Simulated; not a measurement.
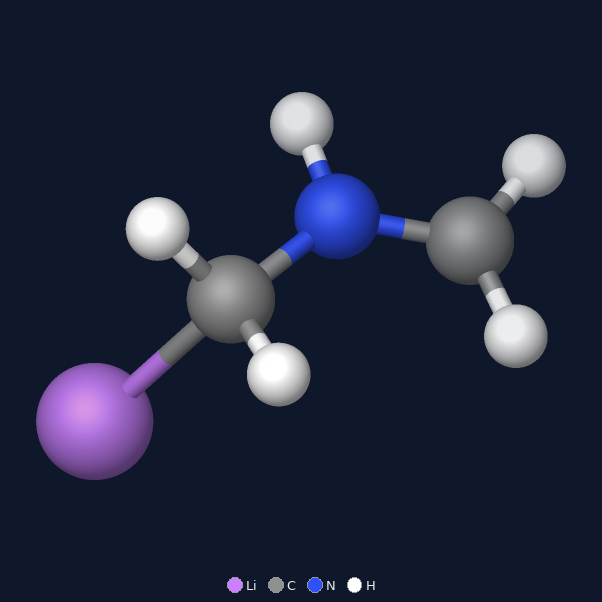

The species has charge +1 and is a spin singlet. The computed structure is the end point of a PBE0-D4/def2-TZVP optimisation. No frequency run is at hand to confirm it as a minimum. Level of theory: RKS PBE0-D4/def2-TZVPP.

Predict the main results.

The species is C₂H₅LiN⁺.
- HOMO energy (Kohn–Sham orbital): −10.81 eV
- LUMO energy (Kohn–Sham orbital): −5.68 eV
- HOMO–LUMO gap: 5.12 eV
- dispersion correction: −8.6 kJ/mol

Timing: the PBE0-D4/def2-TZVPP run behind this (9 atoms in its input) needed 2.7 s (wall time) on 2 threads of AMD EPYC 9R14. The host was shared, so the time is rough. The program was a development build.
